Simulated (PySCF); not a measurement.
# BrH₄PSi: core binding energies at several levels of theory

How much do the core binding energies of BrH₄PSi (`P[SiH2]Br`) depend on the level of theory, and what does each level cost?

Programs: PySCF 2.14.0, with density-fitted response routines of our own. Each step states its level of theory. These are calculated values for one molecule in the gas phase, unless marked as measured. Atoms are numbered from 0 throughout.

**1. Starting geometry**

7 atoms, charge 0, multiplicity 1; geometry from: GFN2-xTB. The atoms were then displaced at random by about 0.01 Å, so the start is not that level's minimum.

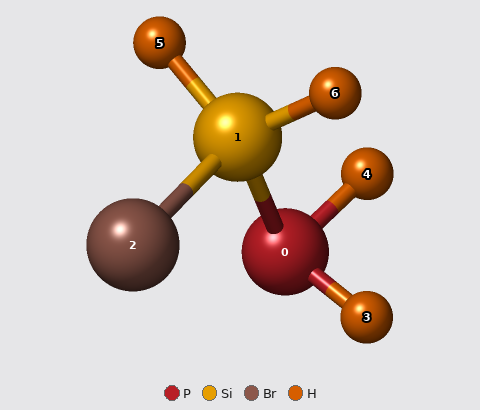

The starting geometry (phosphorus red, silicon amber, bromine brown, hydrogen orange), atoms numbered.

**2. Geometry optimisation at PBE0-D3(BJ)/def2-SVP**

The job: settings as JSON, then the geometry in Å.

```
{"job": {"xc": "PBE0", "basis": "def2-SVP", "d3": "d3bj", "grid": 1, "shake": 0.01, "kind": "geom"}, "charge": 0, "multiplicity": 1}
P      1.357160    -0.307380    -0.667210
Si    -0.699040     0.304200     0.034960
Br    -2.135160    -1.270180    -0.611830
H      1.531260    -1.307340     0.239190
H      1.989690     0.626390     0.123520
H     -1.126440     1.526450    -0.648930
H     -0.883510     0.398760     1.480370
```

Run with:

```console
$ OMP_NUM_THREADS=1 python probes_run.py task.json out
```

The driver reads the jobs from task.json and runs them one after another.

Log:

```text
step   0  E = -3206.38675322  max force = 0.035154
step   1  E = -3206.39097101  max force = 0.007448
step   2  E = -3206.39121488  max force = 0.001393
step   3  E = -3206.39122946  max force = 0.000371
optimisation converged
```

Wall time 12 s (1 thread of Arm Neoverse V1, shared host); peak memory 0.36 GiB.

Along the way:

```tsv
step	energy from step 0 (eV)	largest force component (eV/Å)
0	0.0000	1.8077
1	-0.1148	0.3830
2	-0.1214	0.0716
3	-0.1218	0.0191
```

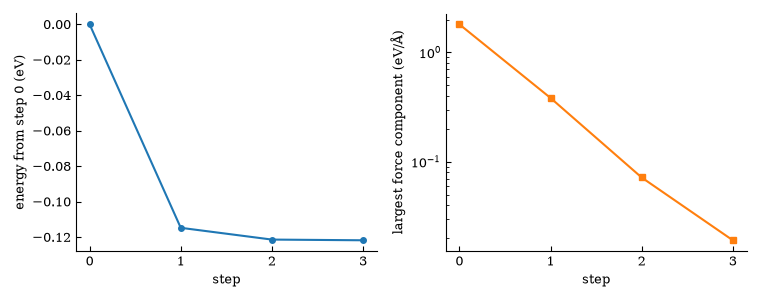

Energy and largest force along the relaxation.

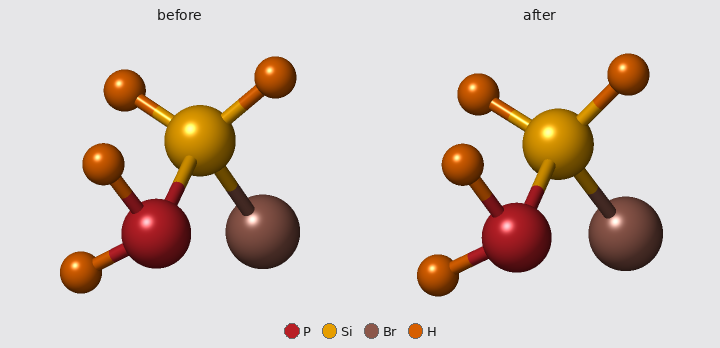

The geometry before (left) and after (right).

Distances of close pairs at the start and the end, largest changes first:

```tsv
bond	before (Å)	after (Å)	change (Å)
P0–H3	1.361	1.428	+0.067
P0–H4	1.377	1.431	+0.054
Si1–H6	1.460	1.491	+0.031
Si1–H5	1.464	1.490	+0.026
Si1–Br2	2.227	2.228	+0.001
P0–Si1	2.257	2.256	-0.001
```

The next job starts from the end point, and lists it.

```tsv
at the end point	value
point group (found at 0.08 Å tolerance)	C1
rotational constants (GHz, main isotopes)	10.176, 1.534, 1.368
dipole moment (D)	1.83
```

**3. Core-electron binding energies: SCAN, X2C**

The job: settings as JSON, then the geometry in Å.

```
{"job": {"kind": "xps"}, "charge": 0, "multiplicity": 1}
P      0.883836    -0.551376    -0.948457
Si    -1.161477     0.056632    -0.214665
Br    -2.620504    -1.473589    -0.917688
H      1.015245    -1.579920     0.033109
H      1.530408     0.432299    -0.133963
H     -1.523755     1.366961    -0.825450
H     -1.286266     0.144273     1.268475
```

Method: delta-SCF UKS SCAN, pcX-2 on the ionised atom, pcseg-1 elsewhere, spin-free X2C.

Log:

```text
ground state, core basis on atom 0 (P), 125 functions
  cycle   1  E = -3233.32010941  |g| = 2.38e-01
  cycle   2  E = -3233.31124462  |g| = 2.77e-01
  cycle   3  E = -3233.33644697  |g| = 4.70e-02
  cycle   4  E = -3233.33717414  |g| = 1.56e-02
  cycle   5  E = -3233.33724530  |g| = 3.66e-03
  cycle   6  E = -3233.33724869  |g| = 9.20e-04
  cycle   7  E = -3233.33724557  |g| = 2.46e-04
  E(ground) = -3233.50497405 Eh
hole in P 1s of atom 0
  cycle   1  E = -3153.16605933  |g| = 4.72e+00
  cycle   2  E = -3150.66493240  |g| = 2.77e+00
  cycle   3  E = -3144.88423307  |g| = 2.70e+00
  cycle   4  E = -3154.21146411  |g| = 3.84e-01
  cycle   5  E = -3154.17889976  |g| = 4.42e-01
  cycle   6  E = -3154.31526257  |g| = 6.32e-02
  cycle   7  E = -3154.31725654  |g| = 2.67e-02
  cycle   8  E = -3154.31768419  |g| = 5.22e-03
  cycle   9  E = -3154.31770390  |g| = 1.32e-03
  cycle  10  E = -3154.31770395  |g| = 4.92e-04
  E(ion) = -3154.48537440 Eh   <S^2> = 0.7520   hole on atom = 1.000   binding energy = 2150.233 eV
hole in P 2p of atom 0
  cycle   1  E = -3227.90336489  |g| = 1.38e+00
  cycle   2  E = -3225.70823275  |g| = 1.86e+00
  cycle   3  E = -3227.92965657  |g| = 6.58e-01
  cycle   4  E = -3228.29083085  |g| = 9.39e-02
  cycle   5  E = -3228.29383734  |g| = 4.95e-02
  cycle   6  E = -3228.29507514  |g| = 2.15e-02
  cycle   7  E = -3228.29537547  |g| = 4.06e-03
  cycle   8  E = -3228.29538860  |g| = 1.75e-03
  cycle   9  E = -3228.29539097  |g| = 8.48e-04
  cycle  10  E = -3228.29539073  |g| = 4.04e-04
  E(ion) = -3228.47245353 Eh   <S^2> = 0.7534   hole on atom = 1.002   binding energy = 136.942 eV
  2p3/2 = 136.710 eV   2p1/2 = 137.601 eV
ground state, core basis on atom 1 (Si), 125 functions
  cycle   1  E = -3233.31812631  |g| = 2.90e-01
  cycle   2  E = -3233.31793035  |g| = 5.35e-02
  cycle   3  E = -3233.31770714  |g| = 5.31e-02
  cycle   4  E = -3233.31874509  |g| = 6.57e-03
  cycle   5  E = -3233.31875821  |g| = 4.50e-04
  E(ground) = -3233.47479462 Eh
hole in Si 1s of atom 1
  cycle   1  E = -3164.34431076  |g| = 4.35e+00
  cycle   2  E = -3163.89553400  |g| = 2.37e+00
  cycle   3  E = -3164.42999174  |g| = 1.12e+00
  cycle   4  E = -3165.28651211  |g| = 4.27e-01
  cycle   5  E = -3165.41341909  |g| = 6.46e-02
  cycle   6  E = -3165.41517559  |g| = 2.53e-02
  cycle   7  E = -3165.41564199  |g| = 9.15e-03
  cycle   8  E = -3165.41569956  |g| = 2.01e-03
  cycle   9  E = -3165.41570529  |g| = 7.95e-04
  cycle  10  E = -3165.41570568  |g| = 4.39e-04
  E(ion) = -3165.57770898 Eh   <S^2> = 0.7528   hole on atom = 1.000   binding energy = 1847.574 eV
hole in Si 2p of atom 1
  cycle   1  E = -3229.00446216  |g| = 1.24e+00
  cycle   2  E = -3228.42981430  |g| = 1.41e+00
  cycle   3  E = -3229.19205048  |g| = 4.41e-01
  cycle   4  E = -3229.32960792  |g| = 1.25e-01
  cycle   5  E = -3229.34027074  |g| = 2.30e-02
  cycle   6  E = -3229.34060179  |g| = 8.47e-03
  cycle   7  E = -3229.34065387  |g| = 2.30e-03
  cycle   8  E = -3229.34066006  |g| = 6.43e-04
  cycle   9  E = -3229.34066052  |g| = 4.12e-04
  E(ion) = -3229.50605494 Eh   <S^2> = 0.7525   hole on atom = 1.002   binding energy = 107.995 eV
  2p3/2 = 107.732 eV   2p1/2 = 108.359 eV
```

It took 12 s on 1 thread of Arm Neoverse V1, shared host; peak memory 0.37 GiB.

The holes in one table. −ε is the ground-state orbital energy:

```tsv
hole	stands for	environment	ΔSCF (eV; 2p as the shell's mean)	−ε (eV)	⟨S²⟩
P1s on P0	P0	phosphorus bonded to Si, 2 H	2150.23	2093.1	0.752
P2p on P0	P0	phosphorus bonded to Si, 2 H	137.01	126.0	0.753
Si1s on Si1	Si1	silicon bonded to Br, P, 2 H	1847.57	1794.7	0.753
Si2p on Si1	Si1	silicon bonded to Br, P, 2 H	107.94	97.4	0.753
```

With the spin-orbit splitting: P0 2p3/2 136.71, 2p1/2 137.60 eV; Si1 2p3/2 107.73, 2p1/2 108.36 eV. The table gives each 2p level as the mean over the whole 2p shell (two parts 2p3/2, one part 2p1/2), which differs a little from the single hole in the log.

**4. X-ray photoelectron lines: B3LYP, X2C**

Same as in step 3 but for these lines:

```diff
@@ -1,2 +1,2 @@
-{"job": {"kind": "xps"}, "charge": 0, "multiplicity": 1}
+{"job": {"kind": "xps", "xc": "B3LYP"}, "charge": 0, "multiplicity": 1}
 P      0.883836    -0.551376    -0.948457
```

With the program's defaults for keys left out, this is: delta-SCF UKS B3LYP, pcX-2 on the ionised atom, pcseg-1 elsewhere, spin-free X2C.

Log:

```text
ground state, core basis on atom 0 (P), 125 functions
  cycle   1  E = -3233.38246296  |g| = 2.47e-01
  cycle   2  E = -3233.37405067  |g| = 2.94e-01
  cycle   3  E = -3233.40260998  |g| = 2.67e-02
  cycle   4  E = -3233.40282012  |g| = 9.71e-03
  cycle   5  E = -3233.40284645  |g| = 2.26e-03
  cycle   6  E = -3233.40284931  |g| = 4.03e-04
  E(ground) = -3233.40646040 Eh
hole in P 1s of atom 0
  cycle   1  E = -3153.30344541  |g| = 4.76e+00
  cycle   2  E = -3151.87248816  |g| = 2.52e+00
  cycle   3  E = -3150.36109415  |g| = 1.84e+00
  cycle   4  E = -3154.36875424  |g| = 3.30e-01
  cycle   5  E = -3154.36486973  |g| = 3.37e-01
  cycle   6  E = -3154.44653347  |g| = 4.24e-02
  cycle   7  E = -3154.44772376  |g| = 1.15e-02
  cycle   8  E = -3154.44779974  |g| = 4.29e-03
  cycle   9  E = -3154.44780936  |g| = 7.11e-04
  cycle  10  E = -3154.44780989  |g| = 2.56e-04
  E(ion) = -3154.45143324 Eh   <S^2> = 0.7518   hole on atom = 1.000   binding energy = 2148.476 eV
hole in P 2p of atom 0
  cycle   1  E = -3227.99528880  |g| = 1.37e+00
  cycle   2  E = -3227.86749029  |g| = 1.17e+00
  cycle   3  E = -3228.34168903  |g| = 2.23e-01
  cycle   4  E = -3228.37314401  |g| = 8.62e-02
  cycle   5  E = -3228.37723038  |g| = 3.15e-02
  cycle   6  E = -3228.37788918  |g| = 4.40e-03
  cycle   7  E = -3228.37790336  |g| = 9.85e-04
  cycle   8  E = -3228.37790188  |g| = 2.70e-04
  E(ion) = -3228.38148321 Eh   <S^2> = 0.7524   hole on atom = 1.002   binding energy = 136.737 eV
  2p3/2 = 136.502 eV   2p1/2 = 137.387 eV
ground state, core basis on atom 1 (Si), 125 functions
  cycle   1  E = -3233.37509616  |g| = 1.64e-01
  cycle   2  E = -3233.37515782  |g| = 3.68e-02
  cycle   3  E = -3233.37518205  |g| = 2.48e-02
  cycle   4  E = -3233.37532075  |g| = 5.61e-03
  cycle   5  E = -3233.37533212  |g| = 4.38e-04
  E(ground) = -3233.37886726 Eh
hole in Si 1s of atom 1
  cycle   1  E = -3164.43886128  |g| = 4.39e+00
  cycle   2  E = -3164.29268100  |g| = 2.25e+00
  cycle   3  E = -3164.87574044  |g| = 9.58e-01
  cycle   4  E = -3165.43755857  |g| = 3.71e-01
  cycle   5  E = -3165.53019211  |g| = 4.72e-02
  cycle   6  E = -3165.53106888  |g| = 2.00e-02
  cycle   7  E = -3165.53135536  |g| = 3.59e-03
  cycle   8  E = -3165.53136462  |g| = 6.08e-04
  cycle   9  E = -3165.53136681  |g| = 2.53e-04
  E(ion) = -3165.53486911 Eh   <S^2> = 0.7521   hole on atom = 1.000   binding energy = 1846.129 eV
hole in Si 2p of atom 1
  cycle   1  E = -3229.06888035  |g| = 1.23e+00
  cycle   2  E = -3228.72851778  |g| = 1.27e+00
  cycle   3  E = -3229.32465494  |g| = 3.44e-01
  cycle   4  E = -3229.40517939  |g| = 9.12e-02
  cycle   5  E = -3229.41048881  |g| = 1.71e-02
  cycle   6  E = -3229.41068107  |g| = 3.36e-03
  cycle   7  E = -3229.41069158  |g| = 7.73e-04
  cycle   8  E = -3229.41069130  |g| = 3.24e-04
  E(ion) = -3229.41420227 Eh   <S^2> = 0.7532   hole on atom = 1.002   binding energy = 107.884 eV
  2p3/2 = 107.616 eV   2p1/2 = 108.239 eV
```

It took 17 s on 1 thread of Arm Neoverse V1, shared host; peak memory 0.47 GiB.

Binding energies by hole, beside the orbital energy of the ground state; the difference holds orbital relaxation and, for a density functional, its self-interaction error:

```tsv
hole	stands for	environment	ΔSCF (eV; 2p as the shell's mean)	−ε (eV)	⟨S²⟩
P1s on P0	P0	phosphorus bonded to Si, 2 H	2148.48	2102.5	0.752
P2p on P0	P0	phosphorus bonded to Si, 2 H	136.80	128.3	0.752
Si1s on Si1	Si1	silicon bonded to Br, P, 2 H	1846.13	1804.2	0.752
Si2p on Si1	Si1	silicon bonded to Br, P, 2 H	107.82	100.0	0.753
```

With the spin-orbit splitting: P0 2p3/2 136.50, 2p1/2 137.39 eV; Si1 2p3/2 107.62, 2p1/2 108.24 eV. The table gives each 2p level as the mean over the whole 2p shell (two parts 2p3/2, one part 2p1/2), which differs a little from the single hole in the log.

**5. Core-electron binding energies: PBE0, X2C**

Same as in step 4 but for these lines:

```diff
@@ -1,2 +1,2 @@
-{"job": {"kind": "xps", "xc": "B3LYP"}, "charge": 0, "multiplicity": 1}
+{"job": {"kind": "xps", "xc": "PBE0"}, "charge": 0, "multiplicity": 1}
 P      0.883836    -0.551376    -0.948457
```

Level: delta-SCF UKS PBE0, pcX-2 on the ionised atom, pcseg-1 elsewhere, spin-free X2C.

Log:

```text
ground state, core basis on atom 0 (P), 125 functions
  cycle   1  E = -3232.75368396  |g| = 2.33e-01
  cycle   2  E = -3232.75002430  |g| = 2.55e-01
  cycle   3  E = -3232.77186225  |g| = 2.38e-02
  cycle   4  E = -3232.77201906  |g| = 8.27e-03
  cycle   5  E = -3232.77203915  |g| = 1.92e-03
  cycle   6  E = -3232.77203670  |g| = 2.85e-04
  E(ground) = -3232.77489402 Eh
hole in P 1s of atom 0
  cycle   1  E = -3152.69823541  |g| = 4.75e+00
  cycle   2  E = -3153.02375117  |g| = 2.01e+00
  cycle   3  E = -3153.58328973  |g| = 6.62e-01
  cycle   4  E = -3153.81777316  |g| = 1.98e-01
  cycle   5  E = -3153.84218479  |g| = 2.71e-02
  cycle   6  E = -3153.84251980  |g| = 1.38e-02
  cycle   7  E = -3153.84264517  |g| = 3.03e-03
  cycle   8  E = -3153.84265136  |g| = 4.33e-04
  E(ion) = -3153.84551578 Eh   <S^2> = 0.7518   hole on atom = 1.000   binding energy = 2147.778 eV
hole in P 2p of atom 0
  cycle   1  E = -3227.37294744  |g| = 1.36e+00
  cycle   2  E = -3227.39998582  |g| = 1.02e+00
  cycle   3  E = -3227.73762225  |g| = 1.59e-01
  cycle   4  E = -3227.75273090  |g| = 6.14e-02
  cycle   5  E = -3227.75494046  |g| = 1.91e-02
  cycle   6  E = -3227.75517953  |g| = 2.73e-03
  cycle   7  E = -3227.75518618  |g| = 6.83e-04
  cycle   8  E = -3227.75518702  |g| = 2.02e-04
  E(ion) = -3227.75800687 Eh   <S^2> = 0.7528   hole on atom = 1.002   binding energy = 136.516 eV
  2p3/2 = 136.281 eV   2p1/2 = 137.162 eV
ground state, core basis on atom 1 (Si), 125 functions
  cycle   1  E = -3232.74394293  |g| = 2.08e-01
  cycle   2  E = -3232.74398772  |g| = 2.64e-02
  cycle   3  E = -3232.74398187  |g| = 2.11e-02
  cycle   4  E = -3232.74408733  |g| = 3.61e-03
  cycle   5  E = -3232.74408919  |g| = 2.19e-04
  E(ground) = -3232.74680850 Eh
hole in Si 1s of atom 1
  cycle   1  E = -3163.83628741  |g| = 4.39e+00
  cycle   2  E = -3163.89007702  |g| = 2.08e+00
  cycle   3  E = -3164.42143848  |g| = 8.50e-01
  cycle   4  E = -3164.86357122  |g| = 3.07e-01
  cycle   5  E = -3164.92733837  |g| = 3.52e-02
  cycle   6  E = -3164.92785297  |g| = 1.38e-02
  cycle   7  E = -3164.92799112  |g| = 2.38e-03
  cycle   8  E = -3164.92799320  |g| = 4.67e-04
  E(ion) = -3164.93069734 Eh   <S^2> = 0.7522   hole on atom = 1.000   binding energy = 1845.370 eV
hole in Si 2p of atom 1
  cycle   1  E = -3228.44850875  |g| = 1.23e+00
  cycle   2  E = -3228.21971295  |g| = 1.16e+00
  cycle   3  E = -3228.71884487  |g| = 3.11e-01
  cycle   4  E = -3228.78538014  |g| = 7.44e-02
  cycle   5  E = -3228.78896376  |g| = 1.28e-02
  cycle   6  E = -3228.78907177  |g| = 2.59e-03
  cycle   7  E = -3228.78907697  |g| = 7.20e-04
  cycle   8  E = -3228.78907813  |g| = 3.12e-04
  E(ion) = -3228.79178325 Eh   <S^2> = 0.7540   hole on atom = 1.002   binding energy = 107.622 eV
  2p3/2 = 107.357 eV   2p1/2 = 107.977 eV
```

Run time: 15 s. Hardware: 1 thread of Arm Neoverse V1, shared host; peak memory 0.47 GiB.

The holes in one table. −ε is the ground-state orbital energy:

```tsv
hole	stands for	environment	ΔSCF (eV; 2p as the shell's mean)	−ε (eV)	⟨S²⟩
P1s on P0	P0	phosphorus bonded to Si, 2 H	2147.78	2106.8	0.752
P2p on P0	P0	phosphorus bonded to Si, 2 H	136.57	129.3	0.753
Si1s on Si1	Si1	silicon bonded to Br, P, 2 H	1845.37	1808.0	0.752
Si2p on Si1	Si1	silicon bonded to Br, P, 2 H	107.56	100.8	0.754
```

With the spin-orbit splitting: P0 2p3/2 136.28, 2p1/2 137.16 eV; Si1 2p3/2 107.36, 2p1/2 107.98 eV. The table gives each 2p level as the mean over the whole 2p shell (two parts 2p3/2, one part 2p1/2), which differs a little from the single hole in the log.

**6. Core-electron binding energies: PBE, X2C**

Same as in step 5 but for these lines:

```diff
@@ -1,2 +1,2 @@
-{"job": {"kind": "xps", "xc": "PBE0"}, "charge": 0, "multiplicity": 1}
+{"job": {"kind": "xps", "xc": "PBE"}, "charge": 0, "multiplicity": 1}
 P      0.883836    -0.551376    -0.948457
```

With the program's defaults for keys left out, this is: delta-SCF UKS PBE, pcX-2 on the ionised atom, pcseg-1 elsewhere, spin-free X2C.

Log:

```text
ground state, core basis on atom 0 (P), 125 functions
  cycle   1  E = -3232.61513450  |g| = 2.43e-01
  cycle   2  E = -3232.59682515  |g| = 3.33e-01
  cycle   3  E = -3232.63308448  |g| = 5.55e-02
  cycle   4  E = -3232.63412230  |g| = 1.79e-02
  cycle   5  E = -3232.63421737  |g| = 3.99e-03
  cycle   6  E = -3232.63422157  |g| = 1.22e-03
  cycle   7  E = -3232.63422432  |g| = 2.17e-04
  E(ground) = -3232.63818917 Eh
hole in P 1s of atom 0
  cycle   1  E = -3152.59864748  |g| = 4.79e+00
  cycle   2  E = -3148.20076534  |g| = 3.23e+00
  cycle   3  E = -3136.30087669  |g| = 3.47e+00
  cycle   4  E = -3153.59683197  |g| = 4.57e-01
  cycle   5  E = -3153.63768794  |g| = 4.08e-01
  cycle   6  E = -3153.74237784  |g| = 1.15e-01
  cycle   7  E = -3153.75090808  |g| = 3.80e-02
  cycle   8  E = -3153.75183006  |g| = 8.92e-03
  cycle   9  E = -3153.75187620  |g| = 2.16e-03
  cycle  10  E = -3153.75187984  |g| = 7.07e-04
  cycle  11  E = -3153.75188260  |g| = 1.19e-04
  E(ion) = -3153.75585457 Eh   <S^2> = 0.7514   hole on atom = 1.000   binding energy = 2146.498 eV
hole in P 2p of atom 0
  cycle   1  E = -3227.24680152  |g| = 1.37e+00
  cycle   2  E = -3223.73617581  |g| = 2.34e+00
  cycle   3  E = -3227.21621799  |g| = 7.14e-01
  cycle   4  E = -3227.61993241  |g| = 1.65e-01
  cycle   5  E = -3227.62768114  |g| = 7.70e-02
  cycle   6  E = -3227.63132733  |g| = 2.63e-02
  cycle   7  E = -3227.63185331  |g| = 7.28e-03
  cycle   8  E = -3227.63188019  |g| = 3.33e-03
  cycle   9  E = -3227.63188972  |g| = 5.98e-04
  cycle  10  E = -3227.63189074  |g| = 1.57e-04
  E(ion) = -3227.63580572 Eh   <S^2> = 0.7517   hole on atom = 1.002   binding energy = 136.122 eV
  2p3/2 = 135.894 eV   2p1/2 = 136.786 eV
ground state, core basis on atom 1 (Si), 125 functions
  cycle   1  E = -3232.60591787  |g| = 2.67e-01
  cycle   2  E = -3232.60583430  |g| = 4.50e-02
  cycle   3  E = -3232.60551689  |g| = 4.81e-02
  cycle   4  E = -3232.60611714  |g| = 1.07e-02
  cycle   5  E = -3232.60615970  |g| = 1.41e-03
  cycle   6  E = -3232.60616188  |g| = 2.24e-04
  E(ground) = -3232.60996232 Eh
hole in Si 1s of atom 1
  cycle   1  E = -3163.73486721  |g| = 4.42e+00
  cycle   2  E = -3162.83372728  |g| = 2.67e+00
  cycle   3  E = -3163.47314813  |g| = 1.29e+00
  cycle   4  E = -3164.58611758  |g| = 6.01e-01
  cycle   5  E = -3164.82949602  |g| = 1.03e-01
  cycle   6  E = -3164.83263495  |g| = 5.44e-02
  cycle   7  E = -3164.83487417  |g| = 1.58e-02
  cycle   8  E = -3164.83507419  |g| = 3.07e-03
  cycle   9  E = -3164.83508154  |g| = 1.30e-03
  cycle  10  E = -3164.83508210  |g| = 1.74e-04
  E(ion) = -3164.83885682 Eh   <S^2> = 0.7516   hole on atom = 1.000   binding energy = 1844.146 eV
hole in Si 2p of atom 1
  cycle   1  E = -3228.32246927  |g| = 1.23e+00
  cycle   2  E = -3227.45019239  |g| = 1.64e+00
  cycle   3  E = -3228.47649591  |g| = 4.94e-01
  cycle   4  E = -3228.64524515  |g| = 1.72e-01
  cycle   5  E = -3228.66440263  |g| = 4.03e-02
  cycle   6  E = -3228.66552848  |g| = 1.15e-02
  cycle   7  E = -3228.66562316  |g| = 2.83e-03
  cycle   8  E = -3228.66562822  |g| = 1.13e-03
  cycle   9  E = -3228.66562903  |g| = 1.34e-04
  E(ion) = -3228.66940843 Eh   <S^2> = 0.7524   hole on atom = 1.002   binding energy = 107.228 eV
  2p3/2 = 106.950 eV   2p1/2 = 107.579 eV
```

Run time: 7.8 s. Hardware: 1 thread of Arm Neoverse V1, shared host; peak memory 0.47 GiB.

Binding energies by hole, beside the orbital energy of the ground state; the difference holds orbital relaxation and, for a density functional, its self-interaction error:

```tsv
hole	stands for	environment	ΔSCF (eV; 2p as the shell's mean)	−ε (eV)	⟨S²⟩
P1s on P0	P0	phosphorus bonded to Si, 2 H	2146.50	2081.7	0.751
P2p on P0	P0	phosphorus bonded to Si, 2 H	136.19	123.1	0.752
Si1s on Si1	Si1	silicon bonded to Br, P, 2 H	1844.15	1784.8	0.752
Si2p on Si1	Si1	silicon bonded to Br, P, 2 H	107.16	95.3	0.752
```

With the spin-orbit splitting: P0 2p3/2 135.89, 2p1/2 136.79 eV; Si1 2p3/2 106.95, 2p1/2 107.58 eV. The table gives each 2p level as the mean over the whole 2p shell (two parts 2p3/2, one part 2p1/2), which differs a little from the single hole in the log.

(Continued in part 2 of 2.)
